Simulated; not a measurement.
**InP monolayer: modes against uniaxial strain along a, the zigzag direction, with the width clamped**

Wanted: the shifts of the zone-centre modes of InP monolayer with strain.

Method: DFT PBE, scalar-relativistic, plane waves, PAW; PAW set soft_1.

### Step 1. The starting structure

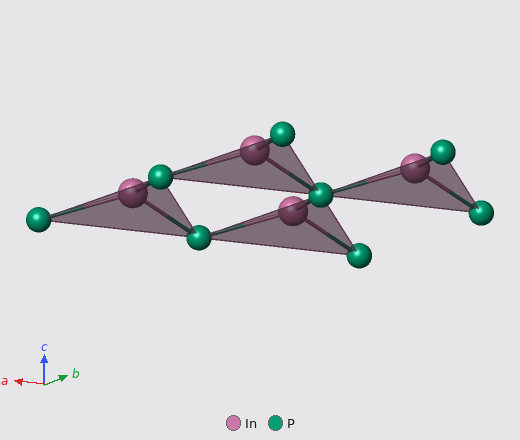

The cell as given, from a free direction (indium pink, phosphorus teal). 2×2×1 cells are drawn. Some periodic images of atoms are drawn too.

The cell holds 2 atoms: 1 In and 1 P. Cell: a = 4.250 Å, b = 4.250 Å, c = 24.800 Å, α = 90.0°, β = 90.0°, γ = 120.0°. Vacuum lies along c. The height across the vacuum is the one that the program set for its solve, not the one typed.

### Step 2. Bringing the structure to rest

Harmonic phonons are second derivatives at a point where the forces vanish, and they are wanted at zero stress, so atoms and cell are relaxed first. The program lengthens the typed cell of 20.0 Å along the normal to 24.8 Å, as its cut-off of the electrostatics needs, and moves no atom.

Input file input.yaml:

```yaml
crystal:
  lattice:
    - [4.25, 0.0, 0.0]
    - [-2.125, 3.68061, 0.0]
    - [0.0, 0.0, 20.0]
  atoms:
    - { symbol: In, position: [0.333333, 0.666667, 0.5125] }
    - { symbol: P, position: [0.666667, 0.333333, 0.4875] }
  periodic: [true, true, false]
kpoints:
  mp_grid: { grid: [9, 9, 1] }
hamiltonian:
  xc: pbe
  pseudopotentials: { kind: paw, paw: { folder: soft_1 } }
scf:
  occupations: { method: gaussian, width: 0.02 }
output:
  forces: true
  stress: true
  eigenvalues: true
  write_density: true
  write_potential: true
  elf: true
  volumetric_format: npy
relax:
  adjacent_minimum: "off"
  f_tol: 0.005
  max_steps: 80
  cell: { stress_2d_tol: 0.02 }
```

The run is started by

```sh
> dft run input.yaml --threads 4 --pin off --max-ram 16384MiB --backend cpu --events-out ev --progress --plain --runs-dir out
```

Numbers of over 12 decimals in the logs are rounded to 6 here.

What it wrote:

```text
Warning: crystal.periodic: the lattice vector that does not repeat stood 0.000° off the slab's normal, 20.000 Å along it as the deck builds it. The run solves the slab on a vector along the normal, 24.800 Å long, with every atom where it was (on the deck's vector they left 19.50 Å outside them, and the widest stretch free of ions among them is 0.50 Å). A fractional position that the run reports is one of the run's ce [...]
Warning: the atoms were moved onto the symmetric positions of the space group found under crystal.symmetry.tolerance 1.0e-5 (fractional; no operation is sought that the atoms, as they stand in a round, miss by more than twice it, and no atom is moved by as much as it), and the run uses the moved positions. Before a round's move an operation carried an atom to 4.25e-6 Å from where it should land, the largest such dist [...]
crystal.periodic: the lattice vector that does not repeat stood 0.000° off the slab's normal, 20.000 Å along it as the deck builds it. The run solves the slab on a vector along the normal, 24.800 Å long, with every atom where it was (on the deck's vector they left 19.50 Å outside them, and the widest stretch free of ions among them is 0.50 Å). A fractional position that the run reports is one of the run's cell, which [...]
Engine: dft, aarch64-unknown-linux-gnu
Pseudopotentials: kind: paw
Pseudopotential: In, paw, valence charge 13, recommended cutoff 420 eV (normal), soft_1/In.paw
Pseudopotential: P, paw, valence charge 5, recommended cutoff 420 eV (normal), soft_1/P.paw
Functional definition: PBE
  parameter kappa = 0.804
  parameter beta = 0.066725
  exchange = pbe_x(kappa = kappa, mu = beta*pi^2/3)
  correlation = pbe_c(beta = beta)
Crystal: 2 atoms, lattice volume = 387.936 Å³
Basis set: ecut = 420 eV, 7589 PW (Γ), exchange–correlation on 60×60×360 points (8 copies of the dense FFT grid, shifted against one another)
Bands: 13, of which v1, the nominal top of the filled ones, is band 9 counted from 1 (8 counted from 0)
Symmetry: 6 space group operations
Space group: P3m1 (ITA 156), of the structure as read, at distance tolerance 7.3e-5 Å
k-points: 12 of 81 (time reversal used)
Non-local potential: In, projectors of the file, l = 0: 2, l = 1: 2, l = 2: 2, l = 3: 1
Non-local potential: P, projectors of the file, l = 0: 2, l = 1: 2, l = 2: 1
PAW form: soft (Blöchl's): semilocal exchange-correlation on the pseudo side does not see the compensation charge
PAW one-centre angular grid: In, 590 points (default); XC on 64 Gauss nodes
PAW one-centre angular grid: P, 110 points (default); XC on 64 Gauss nodes
Initial density: superposition of atomic densities (neutral atoms: chi_scale 0, normalization atom)
Initial wavefunctions: pseudopotential atomic-orbital guess
Functional: x = pbe(κ = 0.804, μ = 0.219515), c = pbe(β = 0.066725)
SCF iter   1: F=—  HF=-6353.848962 eV  |F-HF|=—  |Δ(HF+E_count)|=         —  Δρ=1.57e-2  dr2=2.54e0  ethr=3.10e-3  ⟨swp⟩=11.7  Hψ=1604  notcnv=0
preconditioner: auto → none  [insulator: Δε(μ)=1.407 eV  Ē_g=13.606 eV  σ=0.020 eV  W_gap=1.00  n_scr=12 (ndim 8)  ℏωp=8.0 eV  f_vac=0.772  D(μ)=0.00/eV (n_scr^D=0)  ε∞_Penn≈1.3]
SCF iter   2: F=—  HF=-6353.607773 eV  |F-HF|=—  |Δ(HF+E_count)|=   2.41e-1  Δρ=1.11e-2  dr2=2.26e0  ethr=3.10e-3  ⟨swp⟩=4.6  Hψ=528  notcnv=0
SCF iter   3: F=—  HF=-6353.244875 eV  |F-HF|=—  |Δ(HF+E_count)|=   3.63e-1  Δρ=4.86e-3  dr2=2.39e-1  ethr=3.10e-3  ⟨swp⟩=4.8  Hψ=646  notcnv=0
SCF iter   4: F=—  HF=-6353.204011 eV  |F-HF|=—  |Δ(HF+E_count)|=   4.09e-2  Δρ=2.39e-3  dr2=2.10e-2  ethr=1.33e-3  ⟨swp⟩=3.6  Hψ=406  notcnv=0
SCF iter   5: F=—  HF=-6353.202178 eV  |F-HF|=—  |Δ(HF+E_count)|=   1.83e-3  Δρ=3.38e-4  dr2=1.31e-3  ethr=1.17e-4  ⟨swp⟩=4.7  Hψ=401  notcnv=0
SCF iter   6: F=—  HF=-6353.202046 eV  |F-HF|=—  |Δ(HF+E_count)|=   1.32e-4  Δρ=8.58e-5  dr2=3.89e-5  ethr=7.27e-6  ⟨swp⟩=3.2  Hψ=367  notcnv=0
SCF iter   7: F=—  HF=-6353.201997 eV  |F-HF|=—  |Δ(HF+E_count)|=   4.88e-5  Δρ=1.53e-5  dr2=1.10e-6  ethr=2.16e-7  ⟨swp⟩=3.2  Hψ=315  notcnv=0
SCF iter   8: F=—  HF=-6353.201998 eV  |F-HF|=—  |Δ(HF+E_count)|=   8.47e-7  Δρ=4.53e-6  dr2=2.53e-7  ethr=5.56e-10  ⟨swp⟩=20.2  Hψ=1832  notcnv=0
SCF iter   9: F=-6353.201998 eV  HF=-6353.201998 eV  |F-HF|=7.53e-9  |Δ(HF+E_count)|=  6.04e-10  Δρ=1.25e-6  dr2=1.23e-8  ethr=5.56e-10  ⟨swp⟩=13.5  Hψ=1324  notcnv=0
SCF 1 converged in 9 iterations: F = -6353.201998 eV  dr2 = 1.23e-8
  greatest PAW one-centre occupation: 0.982 electrons in one spin orbital (limit 2), on the In atom at site 0 (counted from 0), in its partial waves of l = 2
relax step   1: F+E_penalty+E_count = -6353.20199803 eV  Δ(F+E_penalty+E_count) = +0.000e0 eV  max|allowed force component| = 4.720e-2 eV/Å  Δτ_max = 0.0000 Å  P = -0.494 N/m  Ω = 387.936 Å³  fix = [c, alpha, beta]  reactions: c +0.000 N/m  (9 SCF iters, dr2 threshold 1.00e-7 eV, accepted)
Crystal: 2 atoms, lattice volume = 384.494 Å³
Basis set: ecut = 420 eV, 7481 PW (Γ), exchange–correlation on 60×60×360 points (8 copies of the dense FFT grid, shifted against one another)
Initial density: handed on by an earlier stage of this run
Initial wavefunctions: those handed on with the density
iter 1 solved again at ethr=2.54e-6 eV; its pass at ethr=3.10e-3 eV (dr2=4.57e-4 eV) is discarded
SCF iter   1: F=—  HF=-6353.205307 eV  |F-HF|=—  |Δ(HF+E_count)|=         —  Δρ=2.55e-4  dr2=5.95e-4  ethr=2.54e-6  ⟨swp⟩=3.8  Hψ=1527  notcnv=0
preconditioner: auto → none  [insulator: Δε(μ)=1.007 eV  Ē_g=13.829 eV  σ=0.020 eV  W_gap=1.00  n_scr=12 (ndim 8)  ℏωp=8.0 eV  f_vac=0.791  D(μ)=0.00/eV (n_scr^D=0)  ε∞_Penn≈1.3]
SCF iter   2: F=—  HF=-6353.205207 eV  |F-HF|=—  |Δ(HF+E_count)|=   1.00e-4  Δρ=1.48e-4  dr2=3.56e-4  ethr=2.54e-6  ⟨swp⟩=3.0  Hψ=302  notcnv=0
SCF iter   3: F=—  HF=-6353.205153 eV  |F-HF|=—  |Δ(HF+E_count)|=   5.41e-5  Δρ=6.64e-5  dr2=6.78e-5  ethr=1.98e-6  ⟨swp⟩=3.2  Hψ=286  notcnv=0
SCF iter   4: F=—  HF=-6353.205087 eV  |F-HF|=—  |Δ(HF+E_count)|=   6.62e-5  Δρ=3.16e-5  dr2=3.86e-6  ethr=3.76e-7  ⟨swp⟩=2.8  Hψ=265  notcnv=0
SCF iter   5: F=—  HF=-6353.205088 eV  |F-HF|=—  |Δ(HF+E_count)|=   8.05e-7  Δρ=8.85e-6  dr2=2.15e-7  ethr=2.14e-8  ⟨swp⟩=2.3  Hψ=267  notcnv=0
SCF iter   6: F=-6353.205088 eV  HF=-6353.205088 eV  |F-HF|=3.09e-8  |Δ(HF+E_count)|=   9.79e-8  Δρ=3.37e-6  dr2=4.55e-8  ethr=1.11e-9  ⟨swp⟩=17.5  Hψ=1636  notcnv=0
SCF 2 converged in 6 iterations: F = -6353.205088 eV  dr2 = 4.55e-8
relax step   2: F+E_penalty+E_count = -6353.20508779 eV  Δ(F+E_penalty+E_count) = -3.090e-3 eV  max|allowed force component| = 1.572e-2 eV/Å  Δτ_max = 0.0029 Å  P = -0.161 N/m  Ω = 384.494 Å³  energy of the carried Pulay correction = +5.008e-5 eV  fix = [c, alpha, beta]  reactions: c -0.000 N/m  (6 SCF iters, dr2 threshold 2.00e-7 eV, accepted)
Crystal: 2 atoms, lattice volume = 382.856 Å³
Basis set: ecut = 420 eV, 7445 PW (Γ), exchange–correlation on 60×60×360 points (8 copies of the dense FFT grid, shifted against one another)
iter 1 solved again at ethr=5.87e-7 eV; its pass at ethr=3.10e-3 eV (dr2=1.06e-4 eV) is discarded
SCF iter   1: F=—  HF=-6353.205552 eV  |F-HF|=—  |Δ(HF+E_count)|=         —  Δρ=1.26e-4  dr2=1.42e-4  ethr=5.87e-7  ⟨swp⟩=3.6  Hψ=1507  notcnv=0
preconditioner: auto → none  [insulator: Δε(μ)=1.038 eV  Ē_g=13.846 eV  σ=0.020 eV  W_gap=1.00  n_scr=12 (ndim 8)  ℏωp=8.1 eV  f_vac=0.791  D(μ)=0.00/eV (n_scr^D=0)  ε∞_Penn≈1.3]
SCF iter   2: F=—  HF=-6353.205527 eV  |F-HF|=—  |Δ(HF+E_count)|=   2.42e-5  Δρ=7.18e-5  dr2=8.29e-5  ethr=5.87e-7  ⟨swp⟩=2.8  Hψ=276  notcnv=0
SCF iter   3: F=—  HF=-6353.205519 eV  |F-HF|=—  |Δ(HF+E_count)|=   8.32e-6  Δρ=3.28e-5  dr2=1.63e-5  ethr=4.61e-7  ⟨swp⟩=3.2  Hψ=278  notcnv=0
SCF iter   4: F=—  HF=-6353.205455 eV  |F-HF|=—  |Δ(HF+E_count)|=   6.42e-5  Δρ=1.56e-5  dr2=9.36e-7  ethr=9.05e-8  ⟨swp⟩=2.6  Hψ=249  notcnv=0
SCF iter   5: F=-6353.205455 eV  HF=-6353.205455 eV  |F-HF|=1.78e-8  |Δ(HF+E_count)|=   1.86e-7  Δρ=4.26e-6  dr2=5.06e-8  ethr=3.26e-10  ⟨swp⟩=16.0  Hψ=1969  notcnv=0
SCF 3 converged in 5 iterations: F = -6353.205455 eV  dr2 = 5.06e-8
  Residual-converged pass: ⟨swp⟩=1.1  Hψ=206  notcnv=0  max |occ|·‖R‖ = 6.9e-9 eV (tolerance 1.0e-8 eV)  dr2=5.06e-8  dr2_onsite=8.60e-9  max |Δocc| = 1.5e-302
relax step   3: F+E_penalty+E_count = -6353.20545499 eV  Δ(F+E_penalty+E_count) = -3.672e-4 eV  max|allowed force component| = 3.451e-4 eV/Å  Δτ_max = 0.0015 Å  P = +0.007 N/m  Ω = 382.856 Å³  energy of the carried Pulay correction = +7.407e-5 eV  fix = [c, alpha, beta]  reactions: c +0.000 N/m  (5 SCF iters, dr2 threshold 5.87e-8 eV, accepted)
Initial wavefunctions: pseudopotential atomic-orbital guess (no wavefunctions were taken with the density)
iter 1 solved again at ethr=1.39e-6 eV; its pass at ethr=3.10e-3 eV (dr2=2.50e-4 eV) is discarded
SCF iter   1: F=—  HF=-6353.205438 eV  |F-HF|=—  |Δ(HF+E_count)|=         —  Δρ=7.51e-6  dr2=9.70e-8  ethr=1.39e-6  ⟨swp⟩=4.5  Hψ=2218  notcnv=0
eigensolver tolerance schedule: the retry pair's looser diagonalisation over-reported the residual by 2577.83 of it (diagonalisation noise at an unbounded share of the residual, at the tolerance the schedule requests for it); recorded, not acted on — ethr = c·dr2/N_el stays at c = 1.0e-1
preconditioner: auto → none  [insulator: Δε(μ)=1.038 eV  Ē_g=13.845 eV  σ=0.020 eV  W_gap=1.00  n_scr=12 (ndim 8)  ℏωp=8.1 eV  f_vac=0.791  D(μ)=0.00/eV (n_scr^D=0)  ε∞_Penn≈1.3]
SCF iter   2: F=—  HF=-6353.205383 eV  |F-HF|=—  |Δ(HF+E_count)|=   5.54e-5  Δρ=3.50e-6  dr2=4.69e-8  ethr=5.39e-10  ⟨swp⟩=4.9  Hψ=483  notcnv=0
SCF iter   3: F=—  HF=-6353.205383 eV  |F-HF|=—  |Δ(HF+E_count)|=   4.15e-9  Δρ=1.83e-6  dr2=3.76e-8  ethr=2.60e-10  ⟨swp⟩=3.0  Hψ=291  notcnv=0
SCF iter   4: F=—  HF=-6353.205383 eV  |F-HF|=—  |Δ(HF+E_count)|=   2.90e-9  Δρ=1.05e-6  dr2=8.66e-9  ethr=2.09e-10  ⟨swp⟩=3.3  Hψ=295  notcnv=0
SCF iter   5: F=—  HF=-6353.205383 eV  |F-HF|=—  |Δ(HF+E_count)|=  6.09e-10  Δρ=2.85e-7  dr2=2.54e-10  ethr=4.81e-11  ⟨swp⟩=2.6  Hψ=250  notcnv=0
SCF iter   6: F=—  HF=-6353.205383 eV  |F-HF|=—  |Δ(HF+E_count)|=  1.66e-10  Δρ=8.21e-8  dr2=2.71e-11  ethr=1.41e-12  ⟨swp⟩=3.1  Hψ=315  notcnv=0
SCF iter   7: F=-6353.205383 eV  HF=-6353.205383 eV  |F-HF|=2.09e-11  |Δ(HF+E_count)|=  4.09e-11  Δρ=2.44e-8  dr2=2.20e-12  ethr=1.00e-12  ⟨swp⟩=9.4  Hψ=1203  notcnv=0
SCF 4 converged in 7 iterations: F = -6353.205383 eV  dr2 = 2.20e-12
relax step   4: F+E_penalty+E_count = -6353.20538251 eV  Δ(F+E_penalty+E_count) = +7.248e-5 eV  max|allowed force component| = 2.837e-4 eV/Å  Δτ_max = 0.0000 Å  P = +0.007 N/m  Ω = 382.856 Å³  fix = [c, alpha, beta]  reactions: c +0.000 N/m  stress off target by 6.73e-3 N/m on what of the cell is left free  SCF on the basis re-selected at this cell (its energy is not comparable with the rows above)  (7 SCF iters)
basis re-selected at this cell: Δ(F+E_penalty+E_count) = +7.248e-5 eV, ΔP = -0.000 N/m vs the last step (what re-selecting the basis moved, of the pressure what is left beyond the Pulay correction that the steps carried, after the strain that the cell walked since its last selection, with what the two solves' SCF thresholds leave and, on support functions, any second-order correction that the steps lacked; it is no m [...]
SCF converged after 7 iterations
Free energy (F): -6353.205383 eV
Harris-Foulkes:  -6353.205383 eV  (|F-HF|=2.09e-11)
Internal energy: -6353.205383 eV  (E = F + TS)
E sigma→0 (E₀):  -6353.205383 eV
Fermi energy:    -4.633419 eV
--- Per-component energies (eV) ---
  E_band       = -263.289083
  E_kinetic    = 284.526384
  E_local      = -11790.117996  (includes V_loc(G=0)·N_el)
  E_nonlocal   = 359.445463
  E_hartree    = 5657.779669
  E_xc         = -214.143296
  E_vxc        = -148.012822  (∫ρ·V_xc dr)
  E_paw        = -4767.386685  (= ΣΔE_a)
  E_vpaw       = -284.689614  (= ΣTr[D̂ρ^β])
  E_aug_tail   = 0.000148  (compensation charges beyond the density's cutoff)
  E_ewald      = 4116.690930
  E_smearing   = -0.000000  (= −TS)
  E_closure    = 0.000000  (closes the sum)
  Σ components = -6353.205383   (vs F -6353.205383, Δ=0.00e0)
--- Forces (eV/Å), atoms counted from 1 ---
  atom   1  In     0.00000000     0.00000000     0.00028397
  atom   2  P      0.00000000    -0.00000000    -0.00028351
  max |Σ_I F_I| component: 4.69e-7 eV/Å
--- 2D stress c σ (N/m, compression-positive) ---
        0.006729       0.000000       0.000000
        0.000000       0.006729      -0.000000
        0.000000      -0.000000       0.000000
  P = ½ c Tr σ = 0.0067 N/m
--- Band table (eV; the first three rows and the last of 12) ---
  k-point 0: bands = [... 5 lower, -15.2172, -7.0982, -5.3689, -5.3689, -4.1145, -1.6058, -0.2131, -0.2131]
  k-point 1: bands = [... 5 lower, -15.1140, -7.1757, -6.2154, -5.5681, -3.3007, -1.4916 (-1.4917°), -0.3891, -0.0767]
  k-point 2: bands = [... 5 lower, -14.8177, -8.1479, -6.3764, -5.9952, -2.7391, -1.5255 (-1.5255°), -0.1607, 0.2581]
  k-point 11: bands = [... 5 lower, -13.7102, -10.2958, -8.0075, -5.1526, -3.0057, 0.2346, 0.2670, 1.6205]
  ° read free of the cell's end (the report's vacuum.weakly_bound_levels)
--- Relaxed structure (3 steps of the walk, 3 accepted, 1 SCFs on fresh bases) ---
  F+E_penalty+E_count = -6353.20538251 eV   max|allowed force component| = 2.837e-4 eV/Å   (the final SCF, on the basis selected at the relaxed cell)
  cell:  # Å, volume = 382.8562 Å³
    - [4.222082, 0.0, 0]
    - [-2.111041, 3.656430, 0]
    - [0, 0, 24.8]
  atoms:
    - { symbol: In, position: [0.333333, 0.666667, 0.413126] }
    - { symbol: P, position: [0.666667, 0.333333, 0.393326] }
```

Wall time 8.9 s (4 threads of Arm Neoverse V2, shared host); peak memory 0.6 GiB; 33 s of CPU time.

Relaxation path:

```csv
step,energy less that of the first step (eV),largest force component (eV/Å),volume (Å³)
1,0.0000,0.0472,387.94
2,-0.0031,0.0157,384.49
3,-0.0035,0.0003,382.86
4*,-0.0034,0.0003,382.86
```

Relaxation steps marked * repeat the geometry before them on a plane-wave basis chosen anew for their cell, so energy and pressure can jump there.

The run keeps the 6 symmetry operations that it works with, so distortions that break them were not tested.

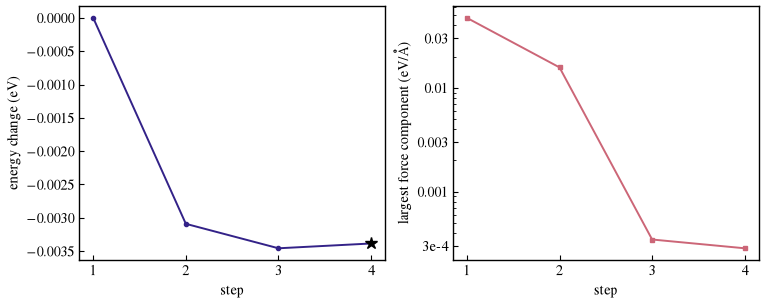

Energy and largest force along the relaxation. Stars mark steps on a basis chosen anew.

```
cell as run  before  after  change
      a (Å)   4.250  4.222  -0.7 %
      b (Å)   4.250  4.222  -0.7 %
```

The relaxed structure:

```cif
data_structure
_symmetry_space_group_name_H-M 'P 1'
_symmetry_Int_Tables_number 1
_cell_length_a 4.2221
_cell_length_b 4.2221
_cell_length_c 24.8000
_cell_angle_alpha 90.000
_cell_angle_beta 90.000
_cell_angle_gamma 120.000
_cell_volume 382.86
loop_
_atom_site_label
_atom_site_type_symbol
_atom_site_fract_x
_atom_site_fract_y
_atom_site_fract_z
_atom_site_occupancy
In1 In 0.33333 0.66667 0.41313 1
P2 P 0.66667 0.33333 0.39333 1
```

This step gave:

```
gap on the k-mesh : 1.038 eV
area per atom     : 7.719 Å²
```

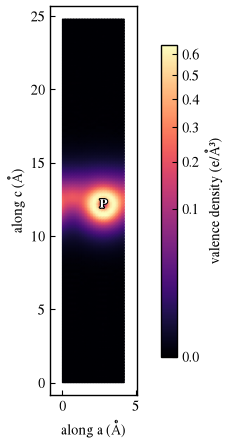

Valence density in the ac plane at fractional y = 0.333, with atoms of P within 0.2 Å of it. It is the smooth field of the valence electrons, not physical close to the nuclei. The colour scale is stretched toward low values.

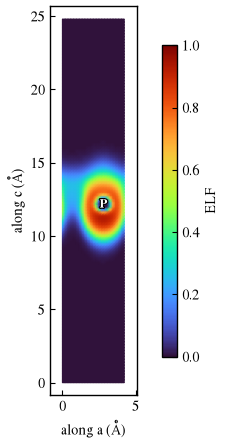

ELF in the ac plane at fractional y = 0.333, with atoms of P within 0.2 Å of it. It is the smooth field of the valence electrons, not physical close to the nuclei.

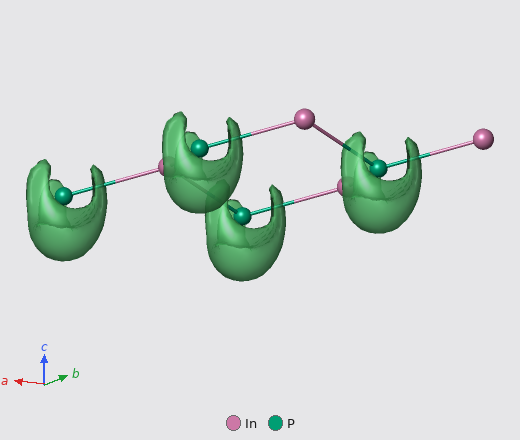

Surface of ELF = 0.84. 2×2×1 cells are drawn.

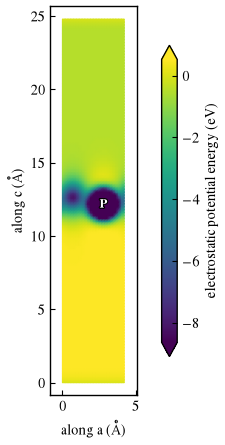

Electrostatic potential energy in the ac plane at fractional y = 0.333, with atoms of P within 0.2 Å of it. With pseudopotentials it is smooth inside the atoms' cores, unlike the true potential.

The cell shrank by 0.7 % in its periodic edges.

### Step 3. Tight relaxation

Phonons need small forces and stress, so the relaxation is finished with tight tolerances on 9×9×1 k points.

input.yaml, the sections that differ from step 2:

```yaml
crystal:
  lattice:
    - [4.2220820333, 0.0, 0.0]
    - [-2.1110410166, 3.6564302977, 0.0]
    - [0.0, 0.0, 24.8]
  atoms:
    - { symbol: In, position: [0.3333333333, 0.6666666667, 0.4131257197] }
    - { symbol: P, position: [0.6666666667, 0.3333333333, 0.3933258932] }
  periodic: [true, true, false]
scf:
  occupations: { method: fixed }
relax:
  adjacent_minimum: "off"
  f_tol: 0.001
  max_steps: 60
  cell: { stress_2d_tol: 0.002 }
# kpoints, hamiltonian, output: as in step 2
```

What it wrote:

```text
[...]
Crystal: 2 atoms, lattice volume = 382.856 Å³
Basis set: ecut = 420 eV, 7445 PW (Γ), exchange–correlation on 60×60×360 points (8 copies of the dense FFT grid, shifted against one another)
Bands: 13, of which v1, the nominal top of the filled ones, is band 9 counted from 1 (8 counted from 0)
Symmetry: 6 space group operations
[...]
k-points: 12 of 81 (time reversal used)
[...]
° read free of the cell's end (the report's vacuum.weakly_bound_levels)
--- Relaxed structure (3 steps of the walk, 3 accepted, 1 SCFs on fresh bases) ---
[...]
cell:  # Å, volume = 382.9284 Å³
    - [4.222480, -2.8870225575283954e-11, 0]
    - [-2.111240, 3.656775, 0]
    - [0, 0, 24.8]
  atoms:
    - { symbol: In, position: [0.333333, 0.666667, 0.413123] }
    - { symbol: P, position: [0.666667, 0.333333, 0.393329] }
[key lines of the parts left out:]
SCF converged after 10 iterations
Free energy (F): -6353.205383 eV
Fermi energy:    -5.152549 eV
P = ½ c Tr σ = 0.0000 N/m
```

It took 9 s on 4 threads; peak memory 0.59 GiB; 33 s of CPU time.

Little changed from the start: no atom moved by 0.005 Å and no cell edge by 0.1 %.

This step gave:

```
gap on the k-mesh : 1.036 eV
area per atom     : 7.72 Å²
```

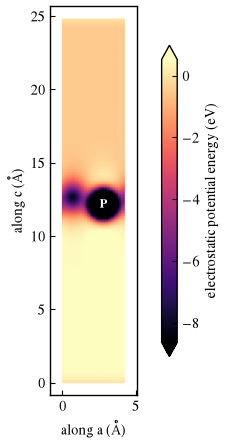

Electrostatic potential energy in the ac plane at fractional y = 0.333, with atoms of P within 0.2 Å of it. With pseudopotentials it is smooth inside the atoms' cores, unlike the true potential.

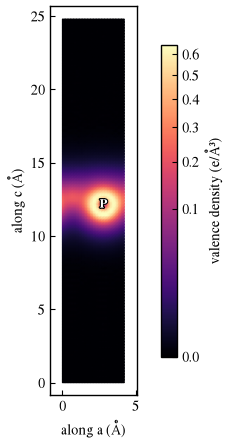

Valence density in the ac plane at fractional y = 0.333, with atoms of P within 0.2 Å of it. It is the smooth field of the valence electrons, not physical close to the nuclei. The colour scale is stretched toward low values.

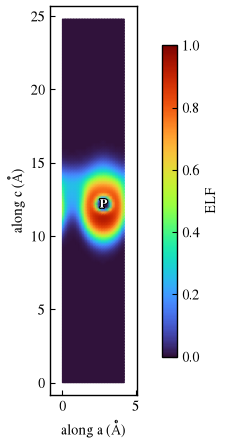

ELF in the ac plane at fractional y = 0.333, with atoms of P within 0.2 Å of it. It is the smooth field of the valence electrons, not physical close to the nuclei.

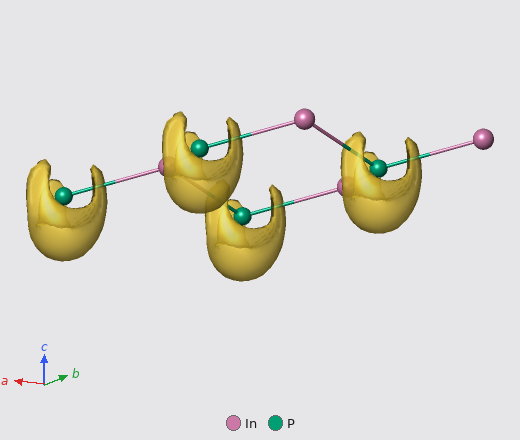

Surface of ELF = 0.84. 2×2×1 cells are drawn.

The largest force component left is 3.5e-4 meV/Å, within the tolerances set.

[end of part 1 of 2]

[Logs are printed without paths, hosts, clocks, repeated set-up lines and the standing remarks that a program may print on its own settings, such as how far it seeks lower states.]

[Hosts, paths, dates, database ids (printed as entryN), source tags and the programs' standing remarks are cut or masked in the printed files.]
